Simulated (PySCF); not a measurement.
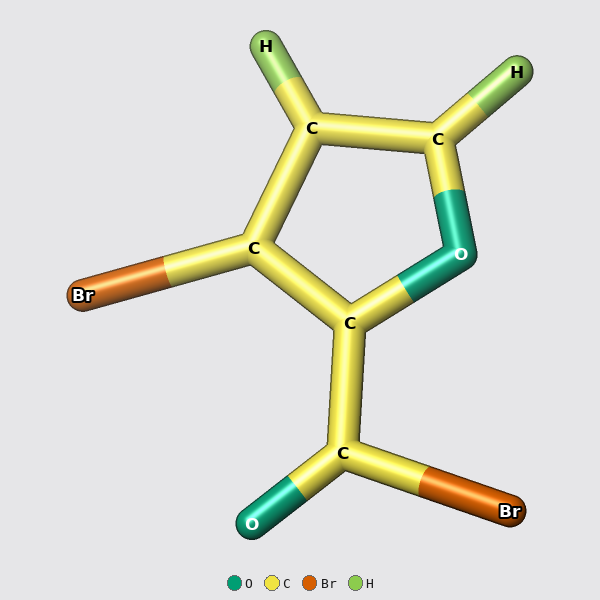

The geometry was computed by an optimisation with GFN2-xTB. No frequency run is at hand to confirm it as a minimum. Properties computed with CAM-B3LYP/def2-SVPD, gas phase (PySCF 2.14.0). Excitations: vertical, linear response.

Question: Give the mean static polarisability at this level.

Answer: 109.9 bohr³.

Question: Give the dipole moment at this level.

Answer: 4.68 D.

Question: Give the HOMO energy (Kohn–Sham orbital) at this level.

Answer: −8.96 eV.

Question: Give the brightest of the 8 lowest singlets at this level.

Answer: 4.81 eV.

The geometry is semi-empirical. Around Br such bond lengths and angles can be off by a tenth of an ångström or more and by several degrees, and values that hang on the shape move with them.

Run time: the TDDFT CAM-B3LYP/def2-SVPD run behind this (11 atoms in its input) took 75 s on one thread of Arm Neoverse V2, with a peak memory of 1.1 GiB. The host was shared with other jobs, which can slow a run.
